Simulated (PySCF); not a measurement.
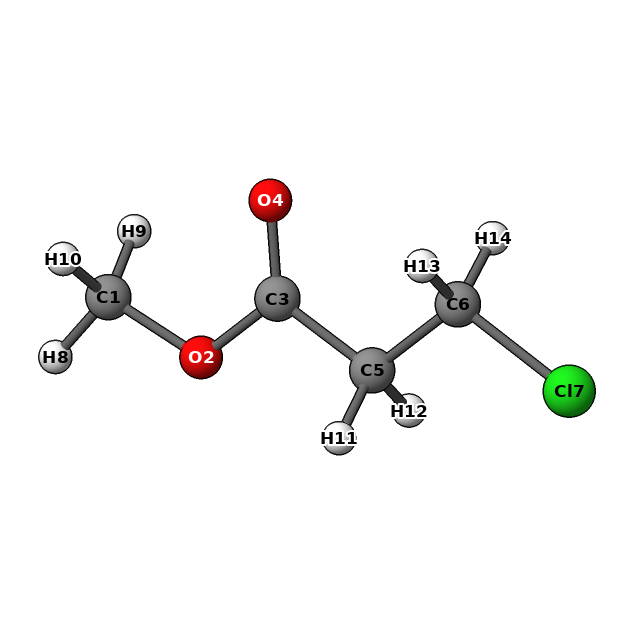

The questions are on isotropic NMR shieldings of the O atoms. The geometry was computed by an optimisation with PBE0-D3(BJ)/def2-SVP. No frequency run is at hand to confirm it as a minimum. Level of theory: GIAO PBE0/pcSseg-1 NMR shielding, non-relativistic, IEF-PCM chloroform (PySCF 2.14.0).

List the isotropic NMR shieldings of the O atoms.

| atom | σ (ppm) |
| --- | --- |
| O2 | 144.1 |
| O4 | −87.2 |

Run time: the PBE0/pcSseg-1 NMR shielding run behind this (14 atoms in its input) took 17 s of wall time on one thread (processor not recorded).
